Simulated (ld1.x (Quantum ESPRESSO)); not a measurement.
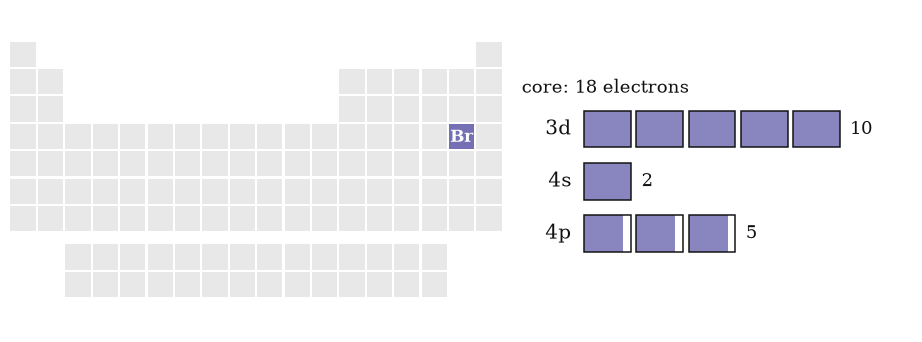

Fig. 1: Left, the place of bromine in the periodic table; right, the valence shells of the reference configuration: a box for each of the 2l + 1 orbitals, shaded by the share of the shell that is filled, with the electron count at the right.

**Run report: Br, pseudopotential generation (part 1 of 2)**

- system: bromine (Br, Z = 35), core [Ar], reference valence 3d10 4s2 4p5, valence charge 17.
- method: RRKJ potential, Wu–Cohen, scalar-relativistic, made with ld1.x (Quantum ESPRESSO) 7.5

## The program's output
```
     Program LD1 v.7.5
     --------------------------- All-electron run ----------------------------

     Br
     scalar relativistic calculation

     atomic number is 35.00
     dft =WC   lsd =0 sic =0 latt =0  beta=0.20 tr2=1.0E-14
     Exchange-correlation= WC
                           (   1   4  11   4   0   0   0)
     mesh =1213 r(mesh) =  98.95369 a.u. xmin = -7.00 dx = 0.01250
     1 Ry =  13.60569312 eV, c = 137.03599908

     n l     nl                  e(Ry)          e(Ha)          e(eV)
     1 0     1S 1( 2.00)      -978.6565      -489.3282    -13315.2999
     2 0     2S 1( 2.00)      -127.3437       -63.6719     -1732.5999
     2 1     2P 1( 6.00)      -112.3549       -56.1775     -1528.6667
     3 0     3S 1( 2.00)       -17.4743        -8.7372      -237.7506
     3 1     3P 1( 6.00)       -12.7413        -6.3706      -173.3538
     3 2     3D 1(10.00)        -4.9037        -2.4519       -66.7183
     4 0     4S 1( 2.00)        -1.4814        -0.7407       -20.1549
     4 1     4P 1( 5.00)        -0.5774        -0.2887        -7.8554

     final scf error:  5.5E-15 reached in  40 iterations

     Etot =   -5211.780396 Ry,   -2605.890198 Ha,  -70909.884691 eV

     Ekin =    5324.475484 Ry,    2662.237742 Ha,   72443.179481 eV
     Encl =  -12568.777405 Ry,   -6284.388702 Ha, -171006.928303 eV
     Eh   =    2215.645628 Ry,    1107.822814 Ha,   30145.394481 eV
     Exc  =    -183.124103 Ry,     -91.562052 Ha,   -2491.530349 eV

     normalization and overlap integrals

     s(1S/1S) =  1.000000  <r> =   0.0428  <r2> =    0.0025  r(max) =   0.0279
     s(2S/2S) =  1.000000  <r> =   0.1896  <r2> =    0.0424  r(max) =   0.1584
     s(2P/2P) =  1.000000  <r> =   0.1655  <r2> =    0.0335  r(max) =   0.1280
     s(3S/3S) =  1.000000  <r> =   0.5517  <r2> =    0.3503  r(max) =   0.4817
     s(3P/3P) =  1.000000  <r> =   0.5643  <r2> =    0.3732  r(max) =   0.4817
     s(3D/3D) =  1.000000  <r> =   0.5907  <r2> =    0.4331  r(max) =   0.4305
     s(4S/4S) =  1.000000  <r> =   1.6729  <r2> =    3.2142  r(max) =   1.4115
     s(4P/4P) =  1.000000  <r> =   2.0994  <r2> =    5.2007  r(max) =   1.6606

     ------------------------ End of All-electron run ------------------------

     --------------------- Generating NC pseudopotential ---------------------

      Generating local pot.: lloc=2, matching radius rcloc =   0.7000

      Computing core charge for nlcc:

       r > 0.25 : true rho core
       r < 0.25 : rho core = a sin(br)/r    a= 125.15  b=   9.83

      Integrated core pseudo-charge :  12.00

      Wfc   4S  rcut= 1.411  Estimated cut-off energy=       22.26 Ry
      Using 4 Bessel functions for this wfc, rho(0) = 0.001
      This function has    0 nodes for 0 < r <    1.411

      Wfc   4P  rcut= 1.681  Estimated cut-off energy=       61.45 Ry
      This function has    0 nodes for 0 < r <    1.681

      Wfc   4F  rcut= 1.681  Estimated cut-off energy=       98.74 Ry
      This function has    0 nodes for 0 < r <    1.681

     ------------------- End of pseudopotential generation -------------------

     --------------------------- All-electron run ----------------------------

     Br
     scalar relativistic calculation

     atomic number is 35.00
     dft =WC   lsd =0 sic =0 latt =0  beta=0.20 tr2=1.0E-14
     Exchange-correlation= WC
                           (   1   4  11   4   0   0   0)
     mesh =1213 r(mesh) =  98.95369 a.u. xmin = -7.00 dx = 0.01250
     1 Ry =  13.60569312 eV, c = 137.03599908

     n l     nl                  e(Ry)          e(Ha)          e(eV)
     1 0     1S 1( 2.00)      -978.6565      -489.3282    -13315.2999
     2 0     2S 1( 2.00)      -127.3437       -63.6719     -1732.5999
     2 1     2P 1( 6.00)      -112.3549       -56.1775     -1528.6667
     3 0     3S 1( 2.00)       -17.4743        -8.7372      -237.7506
     3 1     3P 1( 6.00)       -12.7413        -6.3706      -173.3538
     3 2     3D 1(10.00)        -4.9037        -2.4519       -66.7183
     4 0     4S 1( 2.00)        -1.4814        -0.7407       -20.1549
     4 1     4P 1( 5.00)        -0.5774        -0.2887        -7.8554

     final scf error:  5.5E-15 reached in  40 iterations

     Etot =   -5211.780396 Ry,   -2605.890198 Ha,  -70909.884691 eV

     Ekin =    5324.475484 Ry,    2662.237742 Ha,   72443.179481 eV
     Encl =  -12568.777405 Ry,   -6284.388702 Ha, -171006.928303 eV
     Eh   =    2215.645628 Ry,    1107.822814 Ha,   30145.394481 eV
     Exc  =    -183.124103 Ry,     -91.562052 Ha,   -2491.530349 eV

     normalization and overlap integrals

     s(1S/1S) =  1.000000  <r> =   0.0428  <r2> =    0.0025  r(max) =   0.0279
     s(2S/2S) =  1.000000  <r> =   0.1896  <r2> =    0.0424  r(max) =   0.1584
     s(2P/2P) =  1.000000  <r> =   0.1655  <r2> =    0.0335  r(max) =   0.1280
     s(3S/3S) =  1.000000  <r> =   0.5517  <r2> =    0.3503  r(max) =   0.4817
     s(3P/3P) =  1.000000  <r> =   0.5643  <r2> =    0.3732  r(max) =   0.4817
     s(3D/3D) =  1.000000  <r> =   0.5907  <r2> =    0.4331  r(max) =   0.4305
     s(4S/4S) =  1.000000  <r> =   1.6729  <r2> =    3.2142  r(max) =   1.4115
     s(4P/4P) =  1.000000  <r> =   2.0994  <r2> =    5.2007  r(max) =   1.6606

     ------------------------ End of All-electron run ------------------------

     Computing logarithmic derivative in   1.84674
     Computing logarithmic derivative in   1.84674
     Computing the partial wave expansion
     R is outside the sphere for l=    0 j= 0.00
     R is outside the sphere for l=    1 j= 0.00
       no projector for channel:   2
     R is outside the sphere for l=    3 j= 0.00

     ---------------------- Testing the pseudopotential ----------------------

     Br
     scalar relativistic calculation

     atomic number is 35.00   valence charge is 17.00
     dft =WC   lsd =0 sic =0 latt =0  beta=0.20 tr2=1.0E-14
     mesh =1213 r(mesh) =  98.95369 xmin = -7.00 dx = 0.01250

     n l     nl             e AE (Ry)        e PS (Ry)    De AE-PS (Ry)
     3 2     3D   1(10.00)       -4.90370       -4.90382        0.00012
     1 0     4S   1( 2.00)       -1.48136       -1.48137        0.00001
     2 1     4P   1( 5.00)       -0.57736       -0.57736        0.00000

     eps = 3.9E-15  iter = 30

     Etot =   -5211.780396 Ry,   -2605.890198 Ha,  -70909.884691 eV
     Etotps =  -349.766589 Ry,    -174.883295 Ha,   -4758.816878 eV

     Ekin =     395.688982 Ry,     197.844491 Ha,    5383.622867 eV
     Encl =    -922.615463 Ry,    -461.307732 Ha,  -12552.822864 eV
     Ehrt =     257.524811 Ry,     128.762405 Ha,    3503.803549 eV
     Ecxc =     -86.168926 Ry,     -43.084463 Ha,   -1172.387965 eV
     (Ecc =     -42.832821 Ry,     -21.416411 Ha,    -582.770220 eV)
     Epseu=       5.804007 Ry,       2.902003 Ha,      78.967535 eV

     ---------------------- End of pseudopotential test ----------------------
```

## Output of the test run (extracts)
```
     ---------------------- Testing the pseudopotential ----------------------

     Br
     scalar relativistic calculation

     atomic number is 35.00   valence charge is 17.00
     dft =WC   lsd =0 sic =0 latt =0  beta=0.20 tr2=1.0E-14
     mesh =1213 r(mesh) =  98.95369 xmin = -7.00 dx = 0.01250

     n l     nl             e AE (Ry)        e PS (Ry)    De AE-PS (Ry)
     3 2     3D   1(10.00)       -4.90370       -4.90382        0.00012
     1 0     4S   1( 2.00)       -1.48136       -1.48137        0.00001
     2 1     4P   1( 5.00)       -0.57736       -0.57736        0.00000

     eps = 8.7E-15  iter = 26

     Etot =   -5211.780396 Ry,   -2605.890198 Ha,  -70909.884691 eV
     Etotps =  -349.766589 Ry,    -174.883294 Ha,   -4758.816872 eV

     Ekin =     395.688985 Ry,     197.844492 Ha,    5383.622895 eV
     Encl =    -922.615465 Ry,    -461.307732 Ha,  -12552.822887 eV
     Ehrt =     257.524811 Ry,     128.762405 Ha,    3503.803549 eV
     Ecxc =     -86.168926 Ry,     -43.084463 Ha,   -1172.387966 eV
     (Ecc =     -42.832821 Ry,     -21.416411 Ha,    -582.770220 eV)
     Epseu=       5.804007 Ry,       2.902003 Ha,      78.967537 eV

     ---------------------- End of pseudopotential test ----------------------

     ---------------------- Testing the pseudopotential ----------------------

     Br
     scalar relativistic calculation

     atomic number is 35.00   valence charge is 17.00
     dft =WC   lsd =0 sic =0 latt =0  beta=0.20 tr2=1.0E-14
     mesh =1213 r(mesh) =  98.95369 xmin = -7.00 dx = 0.01250

     n l     nl             e AE (Ry)        e PS (Ry)    De AE-PS (Ry)
     3 2     3D   1(10.00)       -5.72788       -5.71896       -0.00893  !
     1 0     4S   1( 2.00)       -2.23734       -2.23647       -0.00087
     2 1     4P   1( 4.00)       -1.28547       -1.28490       -0.00057

     eps = 5.4E-15  iter = 24

     Etot =   -5210.857175 Ry,   -2605.428588 Ha,  -70897.323635 eV
     Etotps =  -348.843443 Ry,    -174.421721 Ha,   -4746.256828 eV
     dEtot_ae =       0.923221 Ry
     dEtot_ps =       0.923146 Ry,   Delta E=       0.000074 Ry

     Ekin =     395.248407 Ry,     197.624203 Ha,    5377.628528 eV
     Encl =    -908.821380 Ry,    -454.410690 Ha,  -12365.144803 eV
     Ehrt =     244.486857 Ry,     122.243428 Ha,    3326.413145 eV
     Ecxc =     -85.531294 Ry,     -42.765647 Ha,   -1163.712536 eV
     (Ecc =     -42.832821 Ry,     -21.416411 Ha,    -582.770220 eV)
     Epseu=       5.773968 Ry,       2.886984 Ha,      78.558838 eV

     ---------------------- End of pseudopotential test ----------------------

     ---------------------- Testing the pseudopotential ----------------------

     Br
     scalar relativistic calculation

     atomic number is 35.00   valence charge is 17.00
     dft =WC   lsd =0 sic =0 latt =0  beta=0.20 tr2=1.0E-14
     mesh =1213 r(mesh) =  98.95369 xmin = -7.00 dx = 0.01250

     n l     nl             e AE (Ry)        e PS (Ry)    De AE-PS (Ry)
     3 2     3D   1(10.00)       -6.67478       -6.65035       -0.02443  !
     1 0     4S   1( 2.00)       -3.08074       -3.07828       -0.00247
     2 1     4P   1( 3.00)       -2.07820       -2.07633       -0.00187

     eps = 7.9E-15  iter = 47

     Etot =   -5209.181838 Ry,   -2604.590919 Ha,  -70874.529504 eV
     Etotps =  -347.168978 Ry,    -173.584489 Ha,   -4723.474572 eV
     dEtot_ae =       2.598558 Ry
     dEtot_ps =       2.597611 Ry,   Delta E=       0.000947 Ry

     Ekin =     394.605743 Ry,     197.302872 Ha,    5368.884647 eV
     Encl =    -893.112104 Ry,    -446.556052 Ha,  -12151.409207 eV
     Ehrt =     230.499079 Ry,     115.249539 Ha,    3136.099728 eV
     Ecxc =     -84.807176 Ry,     -42.403588 Ha,   -1153.860412 eV
     (Ecc =     -42.832821 Ry,     -21.416411 Ha,    -582.770220 eV)
     Epseu=       5.645480 Ry,       2.822740 Ha,      76.810672 eV

     ---------------------- End of pseudopotential test ----------------------

     ---------------------- Testing the pseudopotential ----------------------

     Br
     scalar relativistic calculation

     atomic number is 35.00   valence charge is 17.00
     dft =WC   lsd =0 sic =0 latt =0  beta=0.20 tr2=1.0E-14
     mesh =1213 r(mesh) =  98.95369 xmin = -7.00 dx = 0.01250

     n l     nl             e AE (Ry)        e PS (Ry)    De AE-PS (Ry)
     3 2     3D   1(10.00)       -7.72484       -8.06504        0.34020  !
     1 0     4S   1( 2.00)       -3.99281       -4.48217        0.48937  !
     2 1     4P   1( 2.00)       -2.93833       -3.47254        0.53422  !

     eps = 4.6E+00  iter =201

     Etot =   -5206.679041 Ry,   -2603.339521 Ha,  -70840.477223 eV
     Etotps =  -315.970383 Ry,    -157.985191 Ha,   -4298.996065 eV
     dEtot_ae =       5.101355 Ry
     dEtot_ps =      33.796206 Ry,   Delta E=     -28.694851 Ry

     Ekin =     412.174360 Ry,     206.087180 Ha,    5607.917857 eV
     Encl =    -827.146006 Ry,    -413.573003 Ha,  -11253.894719 eV
     Ehrt =     180.756930 Ry,      90.378465 Ha,    2459.323320 eV
     Ecxc =     -81.755667 Ry,     -40.877834 Ha,   -1112.342523 eV
     (Ecc =     -42.832821 Ry,     -21.416411 Ha,    -582.770220 eV)

     ---------------------- End of pseudopotential test ----------------------

     ---------------------- Testing the pseudopotential ----------------------

     Br
     scalar relativistic calculation

     atomic number is 35.00   valence charge is 17.00
     dft =WC   lsd =0 sic =0 latt =0  beta=0.20 tr2=1.0E-14
     mesh =1213 r(mesh) =  98.95369 xmin = -7.00 dx = 0.01250

     n l     nl             e AE (Ry)        e PS (Ry)    De AE-PS (Ry)
     3 2     3D   1(10.00)       -5.29874       -5.29509       -0.00364
     1 0     4S   1( 2.00)       -1.84679       -1.84645       -0.00034
     2 1     4P   1( 4.50)       -0.91937       -0.91917       -0.00021

     eps = 5.4E-15  iter = 25

     Etot =   -5211.407362 Ry,   -2605.703681 Ha,  -70904.809307 eV
     Etotps =  -349.393536 Ry,    -174.696768 Ha,   -4753.741226 eV
     dEtot_ae =       0.373034 Ry
     dEtot_ps =       0.373053 Ry,   Delta E=      -0.000019 Ry

     Ekin =     395.495669 Ry,     197.747834 Ha,    5380.992702 eV
     Encl =    -915.988454 Ry,    -457.994227 Ha,  -12462.657805 eV
     Ehrt =     251.163252 Ry,     125.581626 Ha,    3417.250124 eV
     Ecxc =     -85.863472 Ry,     -42.931736 Ha,   -1168.232045 eV
     (Ecc =     -42.832821 Ry,     -21.416411 Ha,    -582.770220 eV)
     Epseu=       5.799469 Ry,       2.899735 Ha,      78.905798 eV

     ---------------------- End of pseudopotential test ----------------------
```

(Continued in part 2.) Outcome of the run: generated, with a ghost state.

Timing: the calculation behind this took 6 s (wall time) on one thread (processor not recorded).
